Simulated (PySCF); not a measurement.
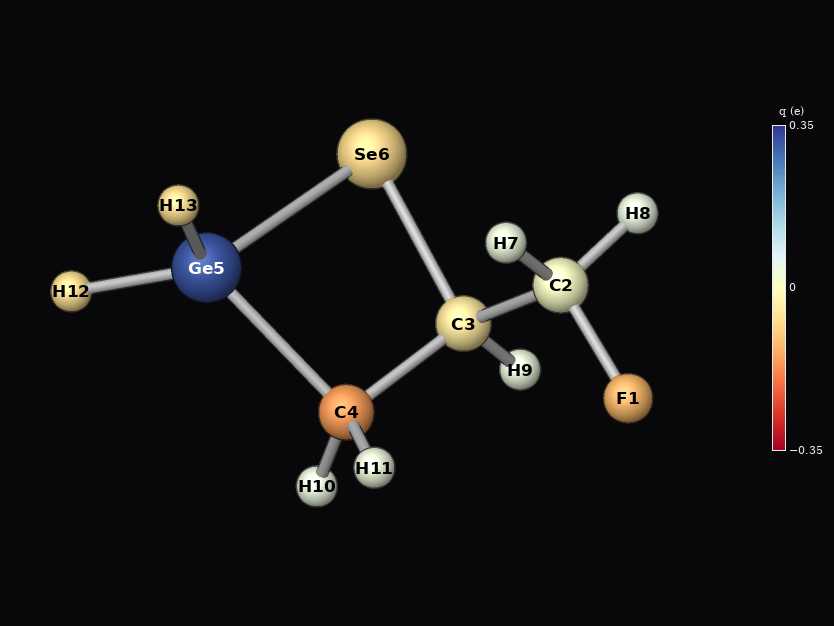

Atoms are coloured by their Hirshfeld charges. The geometry was computed by an optimisation with GFN2-xTB. No frequency run is at hand to confirm it as a minimum. Method: PBE0/pcSseg-1, gas phase (PySCF 2.14.0).

Give the Hirshfeld charges atom by atom.

| atom | value (e) |
| --- | --- |
| F1 | −0.12 |
| C2 | 0.01 |
| C3 | −0.04 |
| C4 | −0.15 |
| Ge5 | 0.31 |
| Se6 | −0.07 |
| H7 | 0.04 |
| H8 | 0.04 |
| H9 | 0.04 |
| H10 | 0.04 |
| H11 | 0.04 |
| H12 | −0.06 |
| H13 | −0.07 |

The geometry is semi-empirical. Around Ge, Se such bond lengths and angles can be off by a tenth of an ångström or more and by several degrees, and values that hang on the shape move with them.

Cost: the PBE0/pcSseg-1 NMR shielding run behind this (13 atoms in its input) needed 57 s on one thread of Arm Neoverse N1, with a peak memory of 0.77 GiB. The host was shared with other jobs, which can slow a run.
